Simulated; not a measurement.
## AlN (F-43m): F_N, q = −1

How does the lattice of AlN (F-43m) respond to F_N at charge −1, and which states lie at the filling edge? The model is a cell of 54 host atoms with 1 N taken out and 1 F put in.

Program: an electronic-structure code. Level of theory: plane-wave PAW DFT, r2SCAN, HSE06 and PBE0; relaxation and single points of a defect supercell at fixed charge in a uniform background. Results are calculated unless marked as measured.

## 1. Set-up

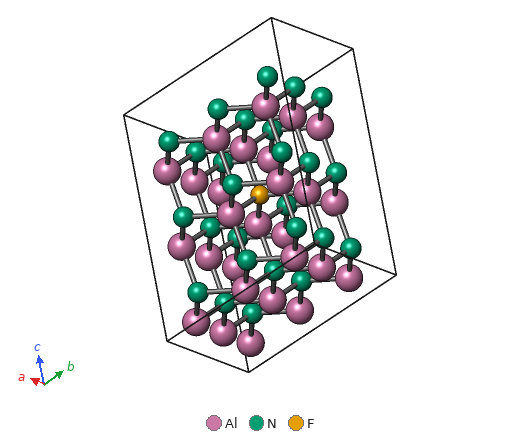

The cell as given, slightly off an axis (aluminium pink, nitrogen teal, fluorine orange).

The cell holds 54 atoms: 27 Al, 26 N and 1 F. Its edges and angles: a = 9.269 Å, b = 9.269 Å, c = 9.269 Å, α = 60.0°, β = 60.0°, γ = 60.0°. It derives from AlN (space group F-43m). Nearest the centre at fractional (0.417, 0.417, 0.417): F28 at 0.00 Å, Al29 at 1.89 Å, Al45 at 1.89 Å, Al33 at 1.89 Å, Al27 at 1.89 Å, N30 at 3.09 Å, N24 at 3.09 Å, N12 at 3.09 Å. The cell carries charge −1.

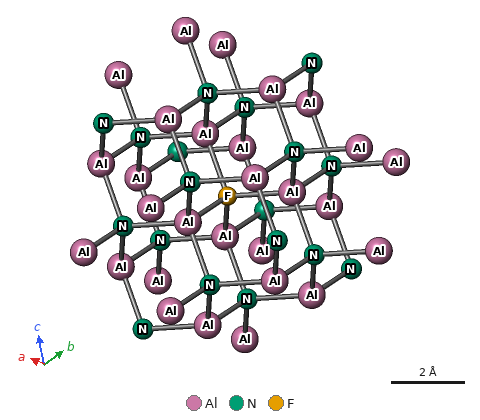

The atoms within 5 Å of the centre.

As a file:

```xyz
54
Lattice="0.0000 6.5542 6.5542 6.5542 0.0000 6.5542 6.5542 6.5542 0.0000" Properties=species:S:1:pos:R:3 pbc="T T T"
Al    0.0000    0.0000    0.0000
N     1.0924    1.0924    1.0924
Al    2.1847    2.1847    0.0000
N     3.2771    3.2771    1.0924
Al    4.3695    4.3695    0.0000
N     5.4618    5.4618    1.0924
Al    2.1847    0.0000    2.1847
N     3.2771    1.0924    3.2771
Al    4.3695    2.1847    2.1847
N     5.4618    3.2771    3.2771
Al    6.5542    4.3695    2.1847
N     7.6466    5.4618    3.2771
Al    4.3695    0.0000    4.3695
N     5.4618    1.0924    5.4618
Al    6.5542    2.1847    4.3695
N     7.6466    3.2771    5.4618
Al    8.7389    4.3695    4.3695
N     9.8313    5.4618    5.4618
Al    0.0000    2.1847    2.1847
N     1.0924    3.2771    3.2771
Al    2.1847    4.3695    2.1847
N     3.2771    5.4618    3.2771
Al    4.3695    6.5542    2.1847
N     5.4618    7.6466    3.2771
Al    2.1847    2.1847    4.3695
N     3.2771    3.2771    5.4618
Al    4.3695    4.3695    4.3695
F     5.4618    5.4618    5.4618
Al    6.5542    6.5542    4.3695
N     7.6466    7.6466    5.4618
Al    4.3695    2.1847    6.5542
N     5.4618    3.2771    7.6466
Al    6.5542    4.3695    6.5542
N     7.6466    5.4618    7.6466
Al    8.7389    6.5542    6.5542
N     9.8313    7.6466    7.6466
Al    0.0000    4.3695    4.3695
N     1.0924    5.4618    5.4618
Al    2.1847    6.5542    4.3695
N     3.2771    7.6466    5.4618
Al    4.3695    8.7389    4.3695
N     5.4618    9.8313    5.4618
Al    2.1847    4.3695    6.5542
N     3.2771    5.4618    7.6466
Al    4.3695    6.5542    6.5542
N     5.4618    7.6466    7.6466
Al    6.5542    8.7389    6.5542
N     7.6466    9.8313    7.6466
Al    4.3695    4.3695    8.7389
N     5.4618    5.4618    9.8313
Al    6.5542    6.5542    8.7389
N     7.6466    7.6466    9.8313
Al    8.7389    8.7389    8.7389
N     9.8313    9.8313    9.8313
```

The host's dielectric constants go in as inputs: 4.64 for the electrons alone, 8.51 with the ions, computed on the host (DFPT, PBEsol, on the r2SCAN cell), and a cell off the functional's own equilibrium shifts the ionic part.

The cell's shortest repeat is 9.3 Å.

The total moment is held at 1 μB.

## 2. Geometry, r2SCAN

Random displacements of about 0.05 Å break the site symmetry at the start, so that the relaxation can reach a distorted minimum if there is one. Forces are taken at one point at (¼, ¼, ¼). The cell holds 1 electron more than the neutral one, with a uniform background that keeps it neutral on the whole. The electron count is odd, so at least one spin is unpaired; this run locks the moment at 1 μB.

File qm1_M1.relax/input.yaml:

```yaml
crystal:
  lattice:
    - [0.0, 2.18472995, 2.18472995]
    - [2.18472995, 0.0, 2.18472995]
    - [2.18472995, 2.18472995, 0.0]
  atoms:
    - { symbol: Al, position: [0.0, 0.0, 0.0] }
    - { symbol: "N", position: [0.25, 0.25, 0.25] }
  supercell: [3, 3, 3]
  defects: [{ substitution: { at: 27, symbol: F } }]
total_charge: -1
basis:
  ecutwfc: 500
  xc_grid: 2
hamiltonian:
  xc: r2scan
  pseudopotentials: { kind: paw, paw: { folder: soft_1 } }
kpoints:
  mp_grid: { grid: [1, 1, 1], shift: [0.25, 0.25, 0.25] }
magnetization:
  spin_polarized: true
  initial_magnetization: 1
  spin_locking: { lock_magnetization: hard }
scf:
  occupations: { method: fixed }
  max_iter: 80
output:
  forces: true
  charged_corrections:
    epsilon: 4.64
    static_epsilon: 8.51
    defect_position: [0.416667, 0.416667, 0.416667]
relax:
  f_tol: 0.02
  max_steps: 60
  random_displacement: { amplitude: 0.05, seed: 3288 }
checkpoint:
  write: "../qm1_M1.relax.run"
  compress: false
  write_wavefunctions: true
  write_every: 100000
```

Launch:

```console
dft run input.yaml --threads 8 --pin off --max-ram 18841MiB --backend cpu --events-out ev --progress --plain --runs-dir out
```

Numbers of over 12 decimals in the logs are rounded to 6 here.

The program printed:

```text
[... repeated set-up lines and file paths are left out, and long positions are rounded to six places ...]
Warning: This run holds its total moment fixed (magnetization.spin_locking.lock_magnetization: hard) and mixes its density by anderson or broyden (scf.mixing.algorithm, typed or taken by auto). [...]
Engine: dft, aarch64-unknown-linux-gnu
Pseudopotentials: kind: paw
Pseudopotential: Al, paw, valence charge 3, recommended cutoff 500 eV (meta_gga), soft_1/Al.paw
Pseudopotential: N, paw, valence charge 5, recommended cutoff 500 eV (meta_gga), soft_1/N.paw
Pseudopotential: F, paw, valence charge 7, recommended cutoff 500 eV (meta_gga), soft_1/F.paw
Functional definition: r2SCAN
  parameter k0 = 0.174
  parameter k1 = 0.065
  parameter a1 = 4.9479
  exchange = r2scan_x(k0 = k0, k1 = k1, a1 = a1)
  correlation = r2scan_c
Crystal: 54 atoms, lattice volume = 563.102 Å³
Basis set: ecut = 500 eV, 14331 PW (Γ), exchange–correlation on 144×144×144 points (8 copies of the dense FFT grid, shifted against one another)
Bands: 164, of which v1, the nominal top of the filled ones, is band 110 counted from 1 (109 counted from 0)
Symmetry: 1 space group operations
k-points: 1
Non-local potential: Al, projectors of the file, l = 0: 2, l = 1: 2, l = 2: 1
Non-local potential: N, projectors of the file, l = 0: 2, l = 1: 2, l = 2: 1
Non-local potential: F, projectors of the file, l = 0: 2, l = 1: 2, l = 2: 1
PAW form: soft (Blöchl's): semilocal exchange-correlation on the pseudo side does not see the compensation charge
PAW frozen core: Al, regenerated for the run's functional (the file was generated under x = pbe(κ = 0.804, μ = 0.219515), c = pbe(β = 0.066725))
PAW frozen core: N, regenerated for the run's functional (the file was generated under x = pbe(κ = 0.804, μ = 0.219515), c = pbe(β = 0.066725))
PAW frozen core: F, regenerated for the run's functional (the file was generated under x = pbe(κ = 0.804, μ = 0.219515), c = pbe(β = 0.066725))
PAW one-centre angular grid: Al, 302 points (default); XC on 160 Gauss nodes
PAW one-centre angular grid: N, 302 points (default); XC on 160 Gauss nodes
PAW one-centre angular grid: F, 302 points (default); XC on 160 Gauss nodes
Initial density: superposition of atomic densities (chi_scale 0.1, normalization cell, long waves kept (reshape's long-wave potential 0.46 eV rms))
Starting moments: Σ|m| = 1 μB on 54 of 54 sites
Initial wavefunctions: pseudopotential atomic-orbital guess
Functional: x = r2scan, c = r2scan; τ floored in thin density (d = 2e-4 eV/Å³)
SCF iter   1: F=—  HF=-25513.838507 eV  |F-HF|=—  |Δ(HF+E_count)|=         —  Δρ=7.83e-2 (↑7.72e-2 ↓7.83e-2)  dr2=1.89e2  dr2_τ=3.94e0  dr2_m=1.20e-2  M=1.000 μB ∫|m|=1.001 μB  β_m=1.20  ethr=3.10e-3  ⟨swp⟩=5.0  Hψ=1084  notcnv=0  defer=104
preconditioner: auto → Resta (q_TF=auto, 2.331 Å⁻¹)  ε∞=3.3  [insulator: Δε(μ)=0.144 eV  Ē_g=15.327 eV  n_scr=112 (ndim 8)  ℏωp=23.2 eV  f_vac=0.000  ε∞_Penn≈3.3]
spin=Collinear: Resta preconditioning applied to the charge; magnetization (m = ρ↑ − ρ↓) channel mixes plain (no charge-response kernel on spin).
SCF iter   2: F=—  HF=-25476.951253 eV  |F-HF|=—  |Δ(HF+E_count)|=    3.69e1  Δρ=3.50e-2 (↑3.50e-2 ↓3.50e-2)  dr2=4.27e1  dr2_τ=3.65e-1  dr2_m=2.64e-3  M=1.000 μB ∫|m|=1.140 μB  β_m=1.20  ethr=3.10e-3  ⟨swp⟩=3.5  Hψ=755  notcnv=0  defer=104  κ⁻¹=1.0e0(r=1)
SCF iter   3: F=—  HF=-25470.493690 eV  |F-HF|=—  |Δ(HF+E_count)|=    6.46e0  Δρ=1.93e-2 (↑1.93e-2 ↓1.93e-2)  dr2=6.40e0  dr2_τ=7.19e-2  dr2_m=1.47e-3  M=1.000 μB ∫|m|=1.188 μB  β_m=1.20  ethr=3.10e-3  ⟨swp⟩=3.0  Hψ=594  notcnv=0  defer=103  κ⁻¹=7.0e-2(r=2)
SCF iter   4: F=—  HF=-25470.611965 eV  |F-HF|=—  |Δ(HF+E_count)|=   1.18e-1  Δρ=1.26e-2 (↑1.26e-2 ↓1.25e-2)  dr2=1.92e0  dr2_τ=2.67e-2  dr2_m=1.78e-3  M=1.000 μB ∫|m|=1.175 μB  β_m=1.20  ethr=2.92e-3  ⟨swp⟩=2.0  Hψ=356  notcnv=0  defer=104  κ⁻¹=5.5e-3(r=3)
SCF iter   5: F=—  HF=-25470.718655 eV  |F-HF|=—  |Δ(HF+E_count)|=   1.07e-1  Δρ=3.35e-3 (↑3.35e-3 ↓3.25e-3)  dr2=2.56e-1  dr2_τ=2.15e-3  dr2_m=1.27e-3  M=1.000 μB ∫|m|=1.235 μB  β_m=1.20  ethr=8.78e-4  ⟨swp⟩=3.0  Hψ=466  notcnv=0  defer=105  κ⁻¹=5.4e-4(r=4)
SCF iter   6: F=—  HF=-25470.746754 eV  |F-HF|=—  |Δ(HF+E_count)|=   2.81e-2  Δρ=1.48e-3 (↑1.48e-3 ↓1.42e-3)  dr2=7.95e-2  dr2_τ=2.82e-4  dr2_m=4.82e-4  M=1.000 μB ∫|m|=1.326 μB  β_m=1.20  ethr=1.17e-4  ⟨swp⟩=3.0  Hψ=464  notcnv=0  defer=105  κ⁻¹=1.9e-4(r=5)
SCF iter   7: F=—  HF=-25470.758212 eV  |F-HF|=—  |Δ(HF+E_count)|=   1.15e-2  Δρ=6.98e-4 (↑6.33e-4 ↓6.98e-4)  dr2=1.20e-2  dr2_τ=9.07e-5  dr2_m=1.52e-4  M=1.000 μB ∫|m|=1.449 μB  β_m=1.20  ethr=3.63e-5  ⟨swp⟩=4.0  Hψ=468  notcnv=0  defer=105  κ⁻¹=7.0e-5(r=6)
SCF iter   8: F=—  HF=-25470.761291 eV  |F-HF|=—  |Δ(HF+E_count)|=   3.08e-3  Δρ=3.67e-4 (↑3.48e-4 ↓3.67e-4)  dr2=3.45e-3  dr2_τ=1.66e-5  dr2_m=7.20e-5  M=1.000 μB ∫|m|=1.466 μB  β_m=1.20  ethr=5.49e-6  ⟨swp⟩=2.5  Hψ=463  notcnv=0  defer=105  κ⁻¹=1.6e-5(r=7)
SCF iter   9: F=—  HF=-25470.762322 eV  |F-HF|=—  |Δ(HF+E_count)|=   1.03e-3  Δρ=2.20e-4 (↑2.20e-4 ↓2.06e-4)  dr2=1.22e-3  dr2_τ=6.82e-6  dr2_m=1.59e-5  M=1.000 μB ∫|m|=1.448 μB  β_m=1.20  ethr=1.58e-6  ⟨swp⟩=3.0  Hψ=510  notcnv=0  defer=105  κ⁻¹=3.6e-6(r=8)
SCF iter  10: F=—  HF=-25470.762666 eV  |F-HF|=—  |Δ(HF+E_count)|=   3.43e-4  Δρ=1.21e-4 (↑1.21e-4 ↓1.08e-4)  dr2=3.83e-4  dr2_τ=1.83e-6  dr2_m=4.55e-6  M=1.000 μB ∫|m|=1.445 μB  β_m=1.20  ethr=5.57e-7  ⟨swp⟩=3.0  Hψ=462  notcnv=0  defer=105  κ⁻¹=4.5e-6(r=8)
SCF iter  11: F=—  HF=-25470.762836 eV  |F-HF|=—  |Δ(HF+E_count)|=   1.70e-4  Δρ=5.90e-5 (↑5.90e-5 ↓5.51e-5)  dr2=8.96e-5  dr2_τ=3.19e-7  dr2_m=1.66e-6  M=1.000 μB ∫|m|=1.449 μB  β_m=1.20  ethr=1.75e-7  ⟨swp⟩=3.0  Hψ=435  notcnv=0  defer=105  κ⁻¹=1.2e-5(r=8)
SCF iter  12: F=—  HF=-25470.762880 eV  |F-HF|=—  |Δ(HF+E_count)|=   4.48e-5  Δρ=3.12e-5 (↑3.12e-5 ↓3.07e-5)  dr2=2.34e-5  dr2_τ=1.01e-7  dr2_m=3.56e-7  M=1.000 μB ∫|m|=1.454 μB  β_m=1.20  ethr=4.09e-8  ⟨swp⟩=3.0  Hψ=457  notcnv=0  defer=105  κ⁻¹=7.3e-6(r=8)
SCF iter  13: F=—  HF=-25470.762898 eV  |F-HF|=—  |Δ(HF+E_count)|=   1.79e-5  Δρ=1.86e-5 (↑1.86e-5 ↓1.72e-5)  dr2=6.79e-6  dr2_τ=4.73e-8  dr2_m=1.07e-7  M=1.000 μB ∫|m|=1.456 μB  β_m=1.20  ethr=4.57e-9  ⟨swp⟩=5.0  Hψ=780  notcnv=0  κ⁻¹=2.9e-5(r=8)
SCF iter  14: F=—  HF=-25470.762901 eV  |F-HF|=—  |Δ(HF+E_count)|=   3.10e-6  Δρ=1.28e-5 (↑1.28e-5 ↓1.25e-5)  dr2=3.37e-6  dr2_τ=2.42e-8  dr2_m=2.30e-8  M=1.000 μB ∫|m|=1.457 μB  β_m=1.20  ethr=3.10e-9  ⟨swp⟩=4.0  Hψ=723  notcnv=0  κ⁻¹=9.6e-6(r=8)
[...]
SCF iter   3: F=—  HF=-25474.657787 eV  |F-HF|=—  |Δ(HF+E_count)|=   9.25e-5  Δρ=7.02e-5 (↑6.28e-5 ↓7.02e-5)  dr2=1.17e-4  dr2_τ=8.03e-7  dr2_m=4.83e-7  M=1.000 μB ∫|m|=1.260 μB  β_m=1.20  ethr=2.21e-7  ⟨swp⟩=2.0  Hψ=398  notcnv=0  defer=97  κ⁻¹=1.4e-1(r=2)
SCF iter   4: F=—  HF=-25474.657793 eV  |F-HF|=—  |Δ(HF+E_count)|=   6.74e-6  Δρ=2.66e-5 (↑2.66e-5 ↓2.63e-5)  dr2=1.35e-5  dr2_τ=1.18e-7  dr2_m=9.96e-7  M=1.000 μB ∫|m|=1.260 μB  β_m=1.20  ethr=5.33e-8  ⟨swp⟩=2.0  Hψ=396  notcnv=0  defer=97  κ⁻¹=8.5e-3(r=3)
SCF iter   5: F=—  HF=-25474.657557 eV  |F-HF|=—  |Δ(HF+E_count)|=   2.37e-4  Δρ=1.69e-5 (↑1.69e-5 ↓1.59e-5)  dr2=7.73e-6  dr2_τ=3.91e-8  dr2_m=7.57e-8  M=1.000 μB ∫|m|=1.261 μB  β_m=1.20  ethr=6.19e-9  ⟨swp⟩=3.0  Hψ=425  notcnv=0  defer=97  κ⁻¹=7.0e-4(r=4)
SCF iter   6: F=—  HF=-25474.657557 eV  |F-HF|=—  |Δ(HF+E_count)|=   2.43e-7  Δρ=5.95e-6 (↑5.81e-6 ↓5.95e-6)  dr2=6.47e-7  dr2_τ=6.45e-9  dr2_m=2.58e-8  M=1.000 μB ∫|m|=1.262 μB  β_m=1.20  ethr=3.53e-9  ⟨swp⟩=2.5  Hψ=397  notcnv=0  defer=97  κ⁻¹=1.2e-4(r=5)
SCF iter   7: F=—  HF=-25474.657557 eV  |F-HF|=—  |Δ(HF+E_count)|=   3.34e-7  Δρ=3.28e-6 (↑3.28e-6 ↓3.07e-6)  dr2=1.93e-7  dr2_τ=1.53e-9  dr2_m=5.51e-9  M=1.000 μB ∫|m|=1.262 μB  β_m=1.20  ethr=2.95e-10  ⟨swp⟩=2.0  Hψ=396  notcnv=0  defer=97  κ⁻¹=8.7e-5(r=6)
SCF iter   8: F=—  HF=-25474.657557 eV  |F-HF|=—  |Δ(HF+E_count)|=   7.55e-8  Δρ=1.67e-6 (↑1.64e-6 ↓1.67e-6)  dr2=4.60e-8  dr2_τ=5.67e-10  dr2_m=4.19e-10  M=1.000 μB ∫|m|=1.262 μB  β_m=1.20  ethr=4.57e-11  ⟨swp⟩=4.0  Hψ=777  notcnv=0  κ⁻¹=1.7e-5(r=7)
SCF iter   9: F=-25474.657557 eV  HF=-25474.657557 eV  |F-HF|=1.96e-9  |Δ(HF+E_count)|=   1.23e-8  Δρ=7.05e-7 (↑6.93e-7 ↓7.05e-7)  dr2=6.78e-9  dr2_τ=9.21e-11  dr2_m=7.82e-11  M=1.000 μB ∫|m|=1.262 μB  ethr=2.10e-11  ⟨swp⟩=3.0  Hψ=720  notcnv=0
SCF 21 converged in 9 iterations: F = -25474.657557 eV  dr2 = 6.78e-9
relax step  21: F+E_penalty+E_count = -25474.65755700 eV  Δ(F+E_penalty+E_count) = -5.516e-4 eV  max|allowed force component| = 1.342e-2 eV/Å  Δτ_max = 0.0074 Å  (9 SCF iters, accepted)
NSCF: frozen V_eff on 1 k-points
the band table was solved once a step of the walk had ended and its energy, with any forces and stress, was formed, with the checks that follow a solve (1888 applications of the Hamiltonian). They found nothing against the state; [...]
iter 1 solved again at ethr=3.10e-12 eV; its pass at ethr=3.10e-3 eV (dr2=6.79e-9 eV) is discarded
SCF iter   1: F=—  HF=-25474.657557 eV  |F-HF|=—  |Δ(HF+E_count)|=         —  Δρ=7.05e-7 (↑6.93e-7 ↓7.05e-7)  dr2=6.77e-9  dr2_τ=9.20e-11  dr2_m=7.81e-11  M=1.000 μB ∫|m|=1.262 μB  β_m=1.20  ethr=3.10e-12  ⟨swp⟩=1.0  Hψ=914  notcnv=0
SCF iter   2: F=-25474.657557 eV  HF=-25474.657557 eV  |F-HF|=1.35e-9  |Δ(HF+E_count)|=   1.59e-9  Δρ=5.03e-7 (↑5.03e-7 ↓5.03e-7)  dr2=3.57e-9  dr2_τ=4.93e-11  dr2_m=6.74e-12  M=1.000 μB ∫|m|=1.262 μB  ethr=3.09e-12  ⟨swp⟩=2.0  Hψ=555  notcnv=0
SCF 22 converged in 2 iterations: F = -25474.657557 eV  dr2 = 3.57e-9
NSCF: frozen V_eff on 1 k-points
the band table was solved once a step of the walk had ended and its energy, with any forces and stress, was formed, with the checks that follow a solve (1279 applications of the Hamiltonian). They found nothing against the state; [...]
SCF converged after 2 iterations
Stability not checked: this state was not tested for a lower state beside it, because the mixer in use, unlike msr1, does not test its closes by its own steps (another_mixer; see scf.mixing.algorithm and scf.lower_state_search)
Magnetization: 1.0000 μB (110.0000 up, 109.0000 down)
Absolute magnetization: 1.2689 μB (∫|ρ↑−ρ↓|, with the PAW one-centre terms)
Spin contamination: 0.0259 ħ² per cell (⟨S²⟩ above its minimum at these occupations)
Per-site moments (μB) at R_I (Å): [(0.000455211, 0.778565), (0.000547956, 0.773652), (-0.000365963, 0.765681), [... 51 left out ...]
Free energy (F): -25474.657557 eV
Harris-Foulkes:  -25474.657557 eV  (|F-HF|=1.35e-9)
Internal energy: -25474.657557 eV  (E = F + TS)
E sigma→0 (E₀):  -25474.657557 eV
Fermi energy:    10.300438 (↑ 10.300438, ↓ 7.897078) eV
--- Per-component energies (eV) ---
  E_band       = 290.614698
  E_kinetic    = 4358.302475
  E_local      = -6324.860199  (includes V_loc(G=0)·N_el)
  E_nonlocal   = 1232.394315
  E_hartree    = 2399.804544
  E_xc         = -2627.016036
  E_vxc        = -3224.448432  (∫ρ·V_xc dr)
  E_paw        = -16415.466402  (= ΣΔE_a)
  E_vpaw       = -723.606000  (= ΣTr[D̂ρ^β])
  E_aug_tail   = 0.000236  (compensation charges beyond the density's cutoff)
  E_vtau       = 173.223259  (kinetic-family band-sum trace: ∫τ·v_τ [+ j·A + Jᵃ·Aᵃ] dr)
  E_ewald      = -8095.393494
  E_core_change = -2.422995  (= ΣΔE_core)
  E_smearing   = -0.000000  (= −TS)
  E_closure    = 0.000000  (closes the sum)
  E_deformation_potential = -17.163391  (in the stress; not in F)
  Σ components = -25474.657557   (vs F -25474.657557, Δ=0.00e0)
--- Forces (eV/Å), atoms counted from 1 ---
  atom   1  Al     0.00202693     0.00070694    -0.00004001
  atom   2  N      0.00060972     0.00045619    -0.00099044
  [... 9 atoms left out ...]
  atom  12  N     -0.00059954    -0.00179645    -0.00022245
  [... 3 atoms left out ...]
  atom  16  N     -0.00275643     0.00233148    -0.00150647
  [... 10 atoms left out ...]
  atom  27  Al    -0.00212591    -0.00063250    -0.00037610
  atom  28  F     -0.00779693     0.00511356    -0.00213448
  atom  29  Al     0.01312332    -0.00212598     0.00023883
  atom  30  N     -0.00396601    -0.00303168     0.00283646
  [... 2 atoms left out ...]
  atom  33  Al     0.00169822     0.00559207    -0.00042607
  atom  34  N      0.00065506     0.00343778     0.00160346
  [... 10 atoms left out ...]
  atom  45  Al     0.00505767    -0.00480109     0.00678837
  atom  46  N      0.00226855    -0.00037383    -0.00540853
  [... 8 atoms left out ...]
  max |Σ_I F_I| component: 1.56e-2 eV/Å
--- Charged-cell corrections in eV (Makov–Payne, q = -1.000 e, ε = 8.510) ---
  F (periodic)     = -25474.657557  (uncorrected; the corrections below are reported, never added to it)
  E_corr1          = +0.295917  (monopole, q²α_M/2εL)
  F Makov-Payne    = -25474.361640  (F + E_corr1; no measured alignment; for a localised charge, not one spread in a band: unchecked)
  no potential alignment in this run, which stands beside a crystal: run the host's input off dft write-host-input, and read the two finished runs by dft place-levels (neither reads a slab, a wire or a sheet, whose cell leaves a vacuum)
--- Band table (eV) ---
  k-point 0 ↑: bands = ["-19.7543", "-8.8750", "-8.1691", "-7.8135", [... 156 left out ...] "18.3321", "18.4092", "18.6086", "18.8034"]
  k-point 0 ↓: bands = ["-19.7428", "-8.8588", "-8.1501", "-7.7891", [... 156 left out ...] "18.4280", "18.4539", "18.6452", "18.8447"]
--- Relaxed structure (21 steps of the walk, 19 accepted, 0 SCFs on fresh bases) ---
  F+E_penalty+E_count = -25474.65755700 eV   max|allowed force component| = 1.342e-2 eV/Å
  atoms:
    - { symbol: Al, position: [-0.002624, 0.002477, -0.003632] }
    - { symbol: N, position: [0.082309, 0.084801, 0.080163] }
    [... 9 atoms left out ...]
    - { symbol: N, position: [0.075150, 0.422274, 0.750607] }
    [... 3 atoms left out ...]
    - { symbol: N, position: [0.089060, 0.746809, 0.412844] }
    [... 10 atoms left out ...]
    - { symbol: Al, position: [0.329376, 0.336866, 0.342083] }
    - { symbol: F, position: [0.548670, 0.288018, 0.547909] }
    - { symbol: Al, position: [0.321811, 0.326736, 0.679047] }
    - { symbol: N, position: [0.402724, 0.424686, 0.760196] }
    [... 2 atoms left out ...]
    - { symbol: Al, position: [0.347785, 0.655337, 0.327075] }
    - { symbol: N, position: [0.414218, 0.751219, 0.418400] }
    [... 10 atoms left out ...]
    - { symbol: Al, position: [0.676820, 0.345671, 0.318925] }
    - { symbol: N, position: [0.763798, 0.423636, 0.407824] }
    [... 8 atoms left out ...]
```

It took 3.1 min on 8 threads of Arm Neoverse V2, shared host; peak memory 1.9 GiB; 24 min of CPU time.

[end of part 1 of 3]

[Logs are printed without paths, hosts, clocks, repeated set-up lines and the standing remarks that a program may print on its own settings, such as how far it seeks lower states.]

[Hosts, paths, dates, database ids (printed as entryN), source tags and the programs' standing remarks are cut or masked in the printed files.]

[A defect's name tells the site on which it was built; relaxed atoms can leave that site.]

[For some hosts the program warned that the k-mesh of the response run may be too coarse for force constants and the static dielectric constant; such warnings are not shown here.]
